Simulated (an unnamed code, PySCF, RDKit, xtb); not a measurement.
**C3H10Si2: which of the isomers drawn lies lowest?**

Which of a sample of isomers of C3H10Si2 is the most stable in the gas at 298.15 K, and what are its properties? The sample is small against all isomers, and the most stable one of this formula need not be in it. One structure proposed beforehand is put among the starts (marked given), to see whether the search confirms or beats it.

Plan: many cheap relaxations first (GFN2-xTB), then density-functional screening, relaxation at PBE0-D3(BJ)/def2-SVP, vibrations (at GFN2-xTB) and a final energy. The numbers are computed, not measured.

4 further runs of the same task are left out: 4 set aside as unsound or not needed.

## 1. Possible bonding patterns

Isomers were drawn by moving bonds and hydrogen atoms under normal valences; this is a sample, not all of them. O–O, O–halogen and N–halogen bonds and N–N–N chains are not drawn. That gives 40 candidates.

c002 C=CC([SiH3])[SiH3]; c003 CC[Si@@H]1C[SiH2]1; c065 C[SiH2]CC=[SiH2]; c090 C[C@H]1[SiH2][C@@H]1[SiH3]; c091 [SiH3][C@@H]1C[C@@H]1[SiH3]; c097 CC/C=[SiH]/[SiH3]; c132 C[C@@H]1[SiH2][C@@H]1[SiH3]; c136 C=[SiH]C[SiH2]C; c142 C[Si@@H]1CC[SiH2]1; c245 [SiH3]C[C@@H]1C[SiH2]1; c248 C/C=[SiH]/C[SiH3]; c279 C/C=C/[SiH2][SiH3]; c335 CC1C[SiH2][SiH2]1; c438 C/[SiH]=C/C[SiH3]; c440 [SiH3]/C=C\C[SiH3]; c453 C1C[SiH2][SiH2]C1; c499 C/C=[SiH]\C[SiH3]; c522 C[C@H]1C[SiH2][SiH2]1; c595 C[C@H]1C[Si@@H]1[SiH3]; c630 C/[SiH]=C\C[SiH3]; c632 C[C@H]([SiH3])C=[SiH2]; c641 [SiH3][SiH]1CCC1; c672 [SiH3][SiH2]C1CC1; c679 CCC[SiH]=[SiH2]; c700 C/C=C\[SiH2][SiH3]; c705 C1C[SiH2]C[SiH2]1; c713 CC[SiH2]C=[SiH2]; c751 C=C[Si@H](C)[SiH3]; c764 [SiH3][C@H]1C[C@@H]1[SiH3]; c824 CC/C=[SiH]\[SiH3]; c852 [SiH3]C1C[SiH2]C1; c867 CCC1[SiH2][SiH2]1; c873 C[SiH2]/C=C\[SiH3]; c912 CCC(=[SiH2])[SiH3]; c914 [SiH2]=CCC[SiH3]; c923 C[C@@H]1C[Si@@H]1[SiH3]; c926 C/C=[SiH]\[SiH2]C; c955 C/C=[SiH]/[SiH2]C; c974 [SiH3]/C=C/C[SiH3]; c977 C[SiH2]/C=C/[SiH3].

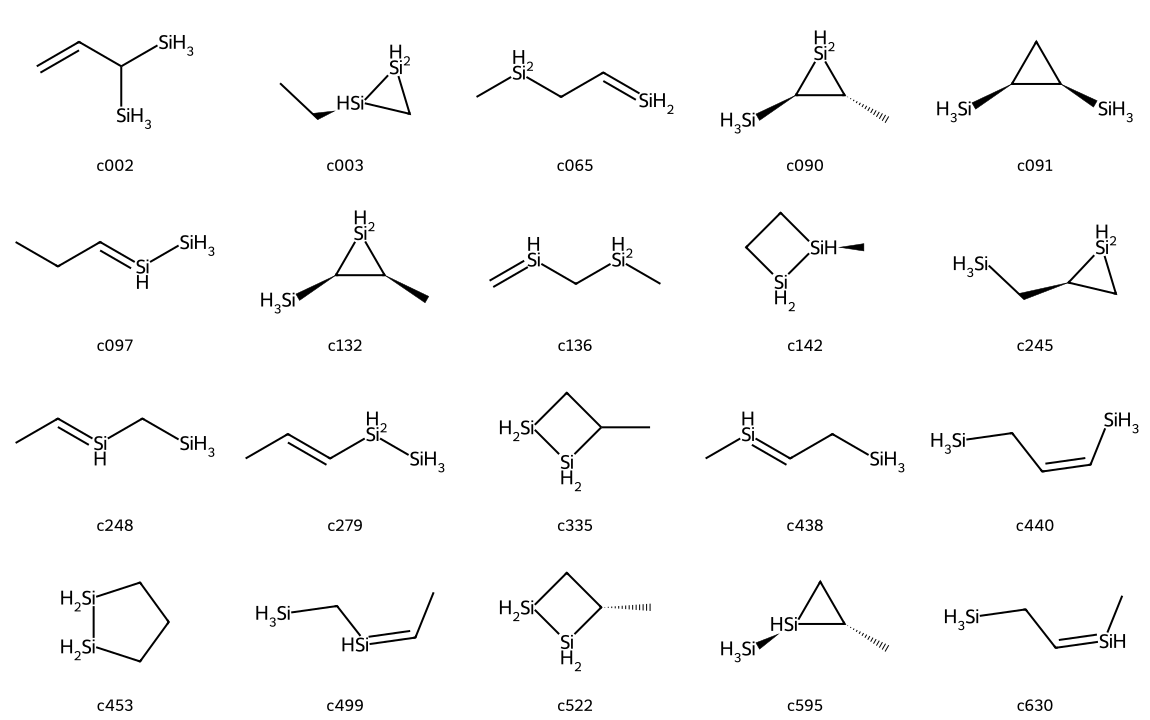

Structural formulas of the candidates (the first 20).

Candidates are built by distance geometry, with a force field where one applies, in up to four conformers (letters a to d).

## 2. Cheap relaxation of all starts

All 77 starts are relaxed the same way. One of them, c097b (drawn by moving bonds, embedded by distance geometry and MMFF94), in full:

start.xyz reads:

```xyz
15
c097b
C     -1.812506    -0.473603    -1.068268
C     -0.332553    -0.609099    -1.422901
C      0.433483     0.481831    -0.687515
Si     1.737660     0.144823     0.551296
Si     3.737143    -0.453022    -0.422131
H     -1.989174    -0.699681     0.033487
H     -2.220271     0.410884    -1.316392
H     -2.331024    -1.275415    -1.592410
H      0.075616    -1.574000    -1.135753
H     -0.180599    -0.477627    -2.485628
H      0.274788     1.526694    -0.918450
H      1.864203     1.299638     1.449314
H      3.554743    -1.635423    -1.248061
H      4.252810     0.673126    -1.254843
H      4.680298    -0.826316     0.689429
```

Command:

```bash
$ xtb start.xyz --gfn 2 --opt
```

Standard output (excerpt; [...] marks lines left out):

```text
* xtb version 6.7.1
[...]
          :  # basis functions                  42          :
[...]
          :  # electrons                        30          :
[...]
          :  Hamiltonian                  GFN2-xTB          :
[...]
          :  net charge                          0          :
          :  unpaired electrons                  0          :
[...]
   *** convergence criteria satisfied after 15 iterations ***
[...]
   *** GEOMETRY OPTIMIZATION CONVERGED AFTER 45 ITERATIONS ***
[...]
   *** convergence criteria satisfied after 3 iterations ***
[...]
         ::                     SUMMARY                     ::
         :::::::::::::::::::::::::::::::::::::::::::::::::::::
         :: total energy             -14.906663470037 Eh    ::
         :: gradient norm              0.000443581831 Eh/a0 ::
         :: HOMO-LUMO gap              2.278350421861 eV    ::
         ::.................................................::
         :: SCC energy               -15.113034575814 Eh    ::
         :: -> isotropic ES            0.018798001182 Eh    ::
         :: -> anisotropic ES          0.003393605203 Eh    ::
         :: -> anisotropic XC          0.007106647747 Eh    ::
         :: -> dispersion             -0.010380526516 Eh    ::
         :: repulsion energy           0.206371105778 Eh    ::
         :: add. restraining           0.000000000000 Eh    ::
         :: total charge               0.000000000000 e     ::
         :::::::::::::::::::::::::::::::::::::::::::::::::::::
[...]
        15        2.0000           -0.3173689              -8.6360 (HOMO)
        16                         -0.2336411              -6.3577 (LUMO)
[...]
          | TOTAL ENERGY              -14.906663470037 Eh   |
          | GRADIENT NORM               0.000443581831 Eh/α |
          | HOMO-LUMO GAP               2.278350421861 eV   |
           -------------------------------------------------
[...]
```

## 3. The minima found

77 of the 77 relaxations converged; 11 ended on a minimum already found. 66 distinct structures remain, the lowest 22 here:

```
label  start                 SMILES after     spin  energy (kcal/mol)
c705a  drawn            C1C[SiH2]C[SiH2]1  singlet                0.0
c453a  drawn            C1C[SiH2][SiH2]C1  singlet                0.4
c764a  drawn   [SiH3][C@H]1C[C@@H]1[SiH3]  singlet                5.7
c091a  drawn  [SiH3][C@@H]1C[C@@H]1[SiH3]  singlet                7.2
c852a  drawn            [SiH3]C1C[SiH2]C1  singlet                8.4
c974a  drawn           [SiH3]/C=C/C[SiH3]  singlet               10.1
c440a  drawn           [SiH3]/C=C\C[SiH3]  singlet               10.2
c974b  drawn           [SiH3]/C=C/C[SiH3]  singlet               12.1
c002a  drawn           C=CC([SiH3])[SiH3]  singlet               12.5
c641b  drawn             [SiH3][SiH]1CCC1  singlet               13.5
c641a  drawn             [SiH3][SiH]1CCC1  singlet               13.5
c002b  drawn           C=CC([SiH3])[SiH3]  singlet               13.6
c672b  drawn            [SiH3][SiH2]C1CC1  singlet               14.0
c335b  drawn            CC1C[SiH2][SiH2]1  singlet               14.3
c672a  drawn            [SiH3][SiH2]C1CC1  singlet               14.4
c335c  drawn            CC1C[SiH2][SiH2]1  singlet               14.4
c335a  given            CC1C[SiH2][SiH2]1  singlet               14.5
c279a  drawn           C/C=C/[SiH2][SiH3]  singlet               17.5
c700a  drawn           C/C=C\[SiH2][SiH3]  singlet               17.7
c700b  drawn           C/C=C\[SiH2][SiH3]  singlet               18.3
c977a  drawn           C[SiH2]/C=C/[SiH3]  singlet               19.0
c142b  drawn           C[Si@@H]1CC[SiH2]1  singlet               19.7
```

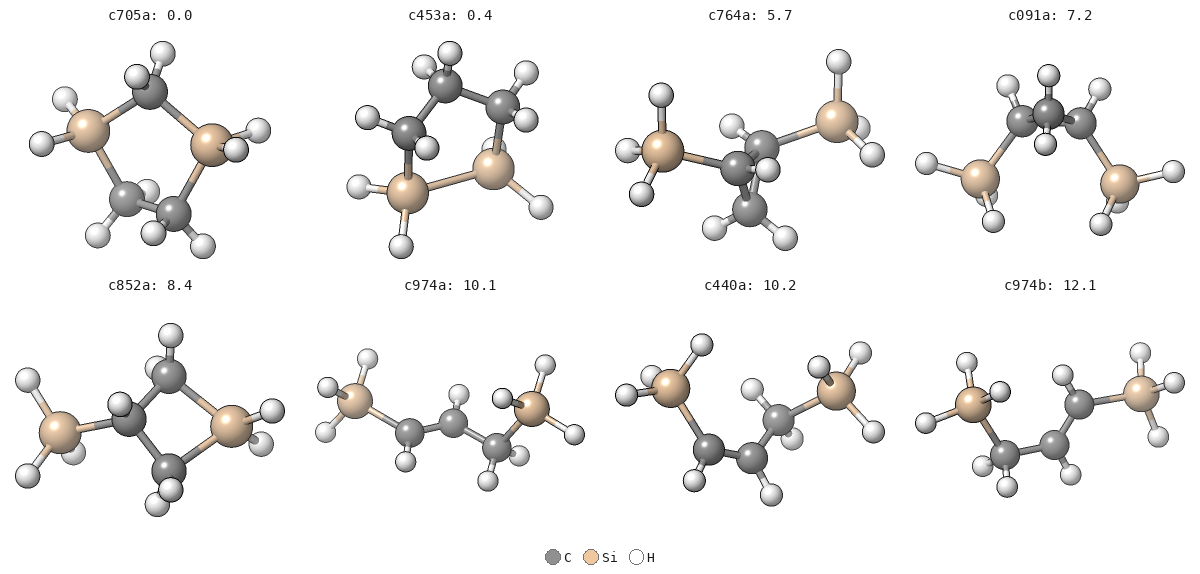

The 8 lowest minima that did not fall apart, with their GFN2-xTB energies in kcal/mol.

## 4. Screening with a density functional

A choice of the minima (the low ones first, few conformers of a pattern, up to a cap) and the lowest that fell apart get a single point at r2SCAN-D4/def2-SVP on the tight-binding geometry, and one at HF/STO-3G for comparison. The lowest singlets are also tried as triplets at the same geometry (label ending in t). Within 30 kcal/mol but not screened, among others: c672b, c335b, c672a, c335c, c335a, c279a, c700a, c700b, c977a, c142b and 19 more. The first, c705a:

input.yaml reads:

```yaml
crystal:
  periodic: [false, false, false]
  atoms:
    - {symbol: C, position_ang: [-0.138777, 0.798233, -0.281398]}
    - {symbol: C, position_ang: [-0.638756, -0.558570, -0.789227]}
    - {symbol: C, position_ang: [2.271587, -0.692587, -0.992219]}
    - {symbol: Si, position_ang: [0.713067, -1.355480, -1.870377]}
    - {symbol: Si, position_ang: [1.685201, 0.634622, 0.246652]}
    - {symbol: H, position_ang: [-0.779832, 1.165744, 0.521262]}
    - {symbol: H, position_ang: [-0.213390, 1.528234, -1.090424]}
    - {symbol: H, position_ang: [-0.839768, -1.205426, 0.067587]}
    - {symbol: H, position_ang: [-1.587942, -0.444167, -1.314780]}
    - {symbol: H, position_ang: [0.637284, -0.873371, -3.256055]}
    - {symbol: H, position_ang: [0.620283, -2.819762, -1.861504]}
    - {symbol: H, position_ang: [2.804371, -1.491207, -0.481042]}
    - {symbol: H, position_ang: [2.975653, -0.278130, -1.710110]}
    - {symbol: H, position_ang: [2.402370, 1.907790, 0.114948]}
    - {symbol: H, position_ang: [1.797122, 0.157118, 1.631364]}
basis:
  gaussian: {orbitals: def2-SVP}
hamiltonian: {xc: {name: r2SCAN}, dispersion: d4}
scf: {lower_state_search: "off"}
```

Command:

```bash
$ dft run input.yaml --threads 2 --pin off --max-ram 4350MiB --events-out events.jsonl --progress --plain --runs-dir runs
```

Standard output (excerpt; [...] marks lines left out):

```text
Warning: RAYON_NUM_THREADS=2 ignored (pool sized by the plan → 2); use --threads N
Functional definition: r2SCAN
  name "r2SCAN"
[...]
1446 factors; their error is unknown
[...]
mean field -19018.95846624 eV, -698.9338321212 hartree, gradient 4.4e-6 eV, S^2 0.000000; 0 other end points of the search recorded, 0 dependent functions left out
reference -19018.95847799 eV, -698.9338325529 hartree; 28, 28 occupied and 100, 100 virtual orbitals, 1446 factors
Total energy: -19019.05497264 eV, -698.9373786659 hartree
Checks for a lower state left out: stability, starts, cluster_reference, orbital_swaps, neighbouring_geometries, increment
```

It took 1.2 s on 2 threads of AMD EPYC 9R45 (Zen 5), shared host; peak memory 0.18 GiB.

Relative energies in kcal/mol, each column from its lowest structure that stays in one piece:

```
 label                       SMILES     spin  GFN2-xTB  HF/STO-3G  r2SCAN-D4/def2-SVP
 c705a            C1C[SiH2]C[SiH2]1  singlet       0.0        0.0                 0.0
 c453a            C1C[SiH2][SiH2]C1  singlet       0.4        8.3                 8.9
 c641b             [SiH3][SiH]1CCC1  singlet      13.5       29.4                28.4
 c641a             [SiH3][SiH]1CCC1  singlet      13.5       29.2                28.5
 c852a            [SiH3]C1C[SiH2]C1  singlet       8.4       35.4                31.2
 c974a           [SiH3]/C=C/C[SiH3]  singlet      10.1       55.8                32.8
 c002a           C=CC([SiH3])[SiH3]  singlet      12.5       60.1                33.5
 c440a           [SiH3]/C=C\C[SiH3]  singlet      10.2       57.4                33.6
 c002b           C=CC([SiH3])[SiH3]  singlet      13.6       62.3                34.2
 c974b           [SiH3]/C=C/C[SiH3]  singlet      12.1       57.4                34.3
 c764a   [SiH3][C@H]1C[C@@H]1[SiH3]  singlet       5.7       51.5                36.3
 c091a  [SiH3][C@@H]1C[C@@H]1[SiH3]  singlet       7.2       53.5                37.9
c453at            C1C[SiH2][SiH2]C1  triplet         –          –               141.0
c641bt             [SiH3][SiH]1CCC1  triplet         –          –               154.1
c705at            C1C[SiH2]C[SiH2]1  triplet         –          –               162.6
```

Measured from c705a, GFN2-xTB misplaces c091a by 31 kcal/mol against r2SCAN-D4/def2-SVP, so minima dropped on its energies alone could hide the lowest isomer.

## 5. Relaxing the best candidates

3 candidates are relaxed at PBE0-D3(BJ)/def2-SVP (chosen among the lowest in one piece). The first, c705a:

Changes to input.yaml since step 4:

```diff
@@ -19,4 +19,10 @@
 basis:
-  gaussian: {orbitals: def2-SVP}
-hamiltonian: {xc: {name: r2SCAN}, dispersion: d4}
-scf: {lower_state_search: "off"}
+  gaussian:
+    orbitals: def2-SVP
+hamiltonian:
+  xc: {name: PBE0}
+  dispersion: d3bj
+scf:
+  lower_state_search: "off"
+relax:
+  f_tol: 0.006
```

Command:

```bash
$ dft run input.yaml --threads 2 --pin off --max-ram 4350MiB --events-out events.jsonl --progress --plain --runs-dir runs
```

Standard output (excerpt; [...] marks lines left out):

```text
Warning: RAYON_NUM_THREADS=2 ignored (pool sized by the plan → 2); use --threads N
[...]
Functional definition: PBE0
  name "PBE0"
[...]
1382 factors; integrals over basis functions are off by at most 6.9e-4 eV
[...]
mean field -19011.86720990 eV, -698.6732332574 hartree, gradient 5.1e-7 eV, S^2 0.000000; 0 other end points of the search recorded, 0 dependent functions left out
[...]
Atom 11 at     2.820910    -1.503509    -0.466687 Å, force    -0.000685     0.001265    -0.000426 eV/Å
Atom 12 at     2.988931    -0.272297    -1.732337 Å, force    -0.001360    -0.000431     0.000619 eV/Å
Atom 13 at     2.429144     1.902369     0.153129 Å, force     0.000274    -0.000540     0.000654 eV/Å
Atom 14 at     1.733541     0.100482     1.621012 Å, force     0.000155    -0.001049     0.000240 eV/Å
Dipole moment:    -0.049712     0.013925     0.009301 e Å
Checks for a lower state left out: stability, starts, cluster_reference, orbital_swaps, neighbouring_geometries, increment
```

Wall time 12 s (2 threads of AMD EPYC 9R45 (Zen 5), shared host); peak memory 0.3 GiB.

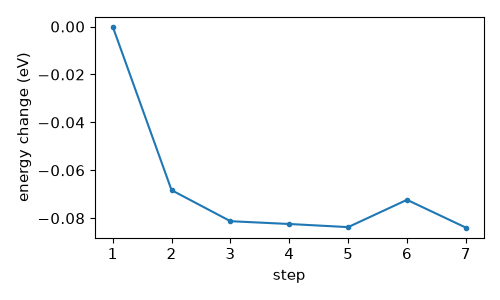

Energy along the run, all evaluated steps.

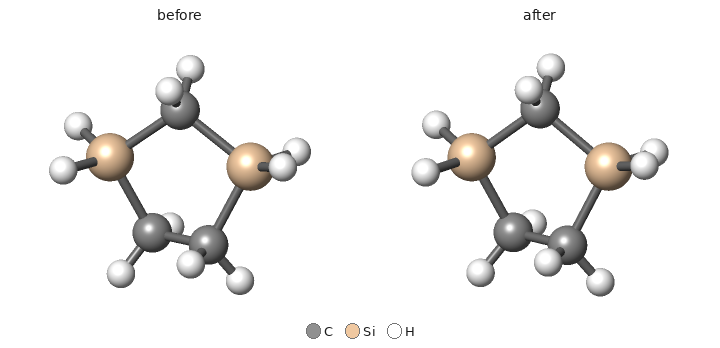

Before and after, at one scale.

After the run. Bond lengths: C1–C2 1.540 Å, C2–Si4 1.900 Å, C3–Si4 1.897 Å, C1–Si5 1.900 Å, C3–Si5 1.897 Å, C1–H6 1.102 Å, C1–H7 1.105 Å, C2–H8 1.105 Å, C2–H9 1.102 Å, Si4–H10 1.498 Å, Si4–H11 1.496 Å, C3–H12 1.101 Å, C3–H13 1.101 Å, Si5–H14 1.496 Å, Si5–H15 1.498 Å. Some angles: C1–C2–Si4 107.1°, C2–C1–Si5 107.1°, C2–Si4–C3 102.1°, Si4–C3–Si5 104.0°, C1–Si5–C3 102.1°, C1–C2–H8 110.3°, C1–C2–H9 112.5°, Si4–C2–H8 108.0°, Si4–C2–H9 112.6°, C2–C1–H6 112.5°.

## 6. The relaxed candidates

```
label     spin  r2SCAN-D4/def2-SVP (kcal/mol)  PBE0-D3(BJ)/def2-SVP, relaxed (kcal/mol)   time
c705a  singlet                            0.0                                       0.0   12 s
c453a  singlet                            8.9                                       7.5  8.1 s
c641b  singlet                           28.4                                      24.7   20 s
```

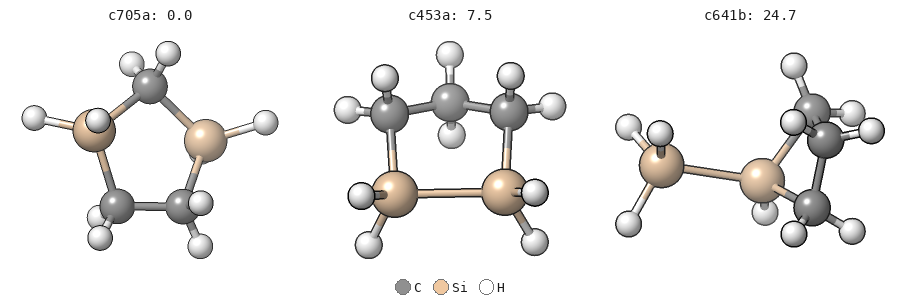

The relaxed structures, with energies at PBE0-D3(BJ)/def2-SVP in kcal/mol.

## 7. Vibrations and thermal terms

The lowest few in one piece go on as finalists. In this search the thermal terms come from GFN2-xTB at its own nearest minimum. The first, c705a:

start.xyz reads:

```xyz
15
c705a
C     -0.151710     0.817821    -0.312615
C     -0.649973    -0.570296    -0.754121
C      2.289346    -0.697405    -0.995962
Si     0.712008    -1.334040    -1.835951
Si     1.661922     0.619295     0.217440
H     -0.777989     1.259099     0.479904
H     -0.183963     1.523433    -1.162222
H     -0.793467    -1.222835     0.125876
H     -1.623929    -0.525654    -1.268363
H      0.620767    -0.796629    -3.231390
H      0.632936    -2.826794    -1.903036
H      2.820910    -1.503509    -0.466687
H      2.988931    -0.272297    -1.732337
H      2.429144     1.902369     0.153129
H      1.733541     0.100482     1.621012
```

Command:

```bash
$ xtb start.xyz --gfn 2 --ohess tight
```

Standard output (excerpt; [...] marks lines left out):

```text
[...]
         ::                     SUMMARY                     ::
         :::::::::::::::::::::::::::::::::::::::::::::::::::::
         :: total energy             -14.956845257112 Eh    ::
         :: gradient norm              0.000071818909 Eh/a0 ::
         :: HOMO-LUMO gap              5.221097747390 eV    ::
         ::.................................................::
         :: SCC energy               -15.151877112444 Eh    ::
         :: -> isotropic ES            0.029377029127 Eh    ::
         :: -> anisotropic ES          0.005786305117 Eh    ::
         :: -> anisotropic XC          0.007263722644 Eh    ::
         :: -> dispersion             -0.010972249923 Eh    ::
         :: repulsion energy           0.195031855333 Eh    ::
         :: add. restraining           0.000000000000 Eh    ::
         :: total charge              -0.000000000000 e     ::
         :::::::::::::::::::::::::::::::::::::::::::::::::::::
[...]
          | TOTAL ENERGY              -14.956845257112 Eh   |
          | TOTAL ENTHALPY            -14.834579257170 Eh   |
          | TOTAL FREE ENERGY         -14.872905860971 Eh   |
          | GRADIENT NORM               0.000071786785 Eh/α |
[...]
```

## 8. Thermal terms of the finalists

As xtb prints them, at 298.15 K, with its own treatment of low modes:

```
label             SMILES     spin  lowest mode (cm⁻¹)  zero-point (kcal/mol)  G − E (kcal/mol)
c705a  C1C[SiH2]C[SiH2]1  singlet                  59                   71.6              52.7
c453a  C1C[SiH2][SiH2]C1  singlet                 100                   72.3              53.2
c641b   [SiH3][SiH]1CCC1  singlet                 27i                   71.3              51.6
```

c641b keeps an imaginary mode, a small one that points to a nearly free motion; the harmonic terms are rough for it.

## 9. The final energy

Single points at CCSD(T)/def2-SVP + MP2/def2-TZVPP - MP2/def2-SVP on the refined geometries decide the order.

c705a, CCSD(T)/def2-SVP:

input.yaml reads:

```yaml
crystal:
  periodic: [false, false, false]
  atoms:
    - {symbol: C, position_ang: [-0.151710, 0.817821, -0.312615]}
    - {symbol: C, position_ang: [-0.649973, -0.570296, -0.754121]}
    - {symbol: C, position_ang: [2.289346, -0.697405, -0.995962]}
    - {symbol: Si, position_ang: [0.712008, -1.334040, -1.835951]}
    - {symbol: Si, position_ang: [1.661922, 0.619295, 0.217440]}
    - {symbol: H, position_ang: [-0.777989, 1.259099, 0.479904]}
    - {symbol: H, position_ang: [-0.183963, 1.523433, -1.162222]}
    - {symbol: H, position_ang: [-0.793467, -1.222835, 0.125876]}
    - {symbol: H, position_ang: [-1.623929, -0.525654, -1.268363]}
    - {symbol: H, position_ang: [0.620767, -0.796629, -3.231390]}
    - {symbol: H, position_ang: [0.632936, -2.826794, -1.903036]}
    - {symbol: H, position_ang: [2.820910, -1.503509, -0.466687]}
    - {symbol: H, position_ang: [2.988931, -0.272297, -1.732337]}
    - {symbol: H, position_ang: [2.429144, 1.902369, 0.153129]}
    - {symbol: H, position_ang: [1.733541, 0.100482, 1.621012]}
basis:
  gaussian:
    orbitals: def2-SVP
correlation:
  method: ccsd_t
  frozen_orbitals: {H: 0, C: 1, Si: 5}
```

Command:

```bash
$ dft run input.yaml --threads 2 --pin off --max-ram 4350MiB --events-out events.jsonl --progress --plain --runs-dir runs
```

Standard output (excerpt; [...] marks lines left out):

```text
Warning: RAYON_NUM_THREADS=2 ignored (pool sized by the plan → 2); use --threads N
Functional definition: HF
  name "HF"
[...]
1291 factors; integrals over basis functions are off by at most 1.2e-3 eV
[...]
mean field -18967.36506521 eV, -697.0378096046 hartree, gradient 1.9e-6 eV, S^2 0.000000; 0 other end points of the search recorded, 0 dependent functions left out
13 core orbitals not correlated: weight in the atoms' cores, before any rotation towards them, 1.000 or more for the frozen orbitals, at most 0.000 for the correlated occupied ones
reference -18967.36506521 eV, -697.0378096046 hartree; 15, 15 occupied and 100, 100 virtual orbitals, 1291 factors
second order -17.00763144 eV of doubles, -0.00000000 eV of singles
cycle   1  -18.34624348 eV  change    -1.3e0 eV  update   9.3e-2
[...]
cycle   8  -18.97362469 eV  change   -5.3e-6 eV  update   1.9e-5
perturbative correction -0.59552037 eV, -0.0218849699 hartree
Total energy: -18986.93421027 eV, -697.7569624210 hartree
```

Run time: 7.2 s. Hardware: 2 threads of AMD EPYC 9R45 (Zen 5), shared host; peak memory 0.77 GiB.

## 10. c705a at MP2/def2-TZVPP

Changes to input.yaml since step 9:

```diff
@@ -20,5 +20,5 @@
   gaussian:
-    orbitals: def2-SVP
+    orbitals: def2-TZVPP
 correlation:
-  method: ccsd_t
+  method: mp2
   frozen_orbitals: {H: 0, C: 1, Si: 5}
```

Command:

```bash
$ dft run input.yaml --threads 2 --pin off --max-ram 4350MiB --events-out events.jsonl --progress --plain --runs-dir runs
```

Standard output (excerpt; [...] marks lines left out):

```text
Warning: RAYON_NUM_THREADS=2 ignored (pool sized by the plan → 2); use --threads N
Functional definition: HF
  name "HF"
[...]
1801 factors; integrals over basis functions are off by at most 9.8e-4 eV
[...]
mean field -18976.46315516 eV, -697.3721582436 hartree, gradient 4.5e-6 eV, S^2 0.000000; 0 other end points of the search recorded, 0 dependent functions left out
13 core orbitals not correlated: weight in the atoms' cores, before any rotation towards them, 1.000 or more for the frozen orbitals, at most 0.000 for the correlated occupied ones
reference -18976.46315516 eV, -697.3721582436 hartree; 15, 15 occupied and 289, 289 virtual orbitals, 1801 factors
second order -20.97867052 eV of doubles, -0.00000000 eV of singles
Total energy: -18997.44182569 eV, -698.1431101655 hartree
```

Wall time 5.1 s (2 threads of AMD EPYC 9R45 (Zen 5), shared host); peak memory 1 GiB.

(Continued in part 2 of 2.)
